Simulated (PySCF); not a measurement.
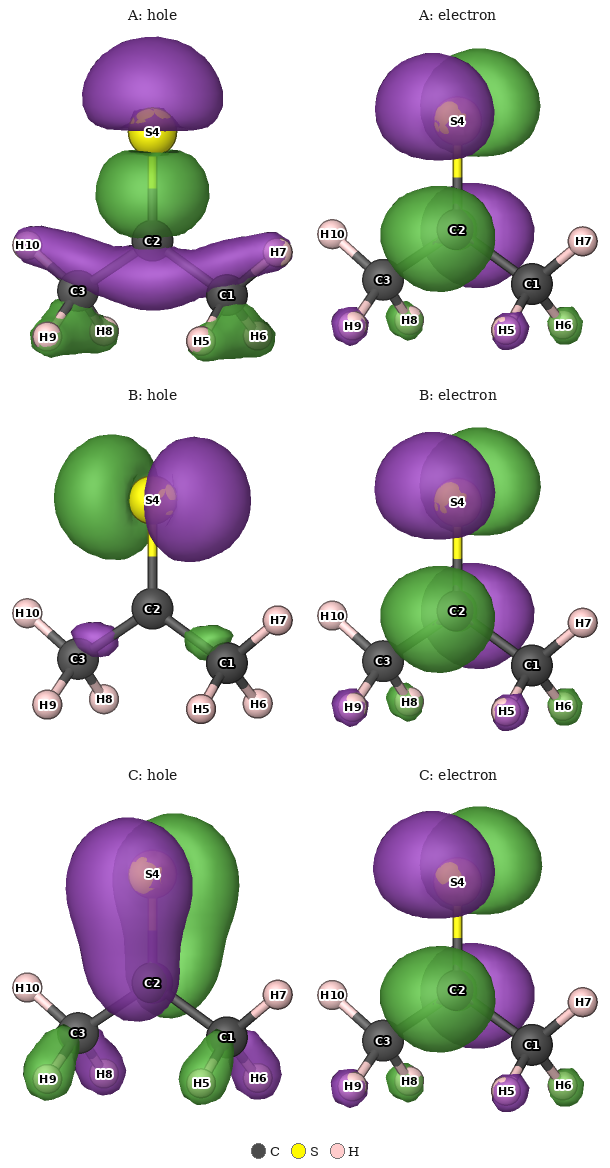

*C3H6S, SMILES `CC(C)=S`. Leading natural transition orbital pairs of 3 excited states (full linear response singlet states).*

PySCF calculation, CAM-B3LYP/def2-SVP, gas phase; geometry: GFN2-xTB. No frequency check shows the geometry to be a minimum. GFN2-xTB bond lengths at metals and heavier atoms can be off by up to 0.1 Å and shapes distorted, which carries into these values. Without diffuse functions Rydberg states are missing, so the states' numbers hold for this basis only.

| state | energy (eV) | f |
| --- | --- | --- |
| S₁ | 2.57 | 0.000 |
| S₂ | 6.10 | 0.276 |
| S₃ | 6.57 | 0.002 |

Question: Which pair belongs to which state?

Answer: A is S₃ (σ or n → π*): hole on S4 (46 %) and C2 (24 %), electron on S4 (42 %) and C2 (39 %). B is S₁ (n → π*): hole on S4 (84 %) and C2 (6 %), electron on S4 (43 %) and C2 (38 %). C is S₂ (π → π*): hole on S4 (59 %) and C2 (22 %), electron on S4 (42 %) and C2 (36 %).

Cost of the run: 5.2 min on 1 thread of Arm Neoverse V2 (shared host), peak memory 0.63 GiB.
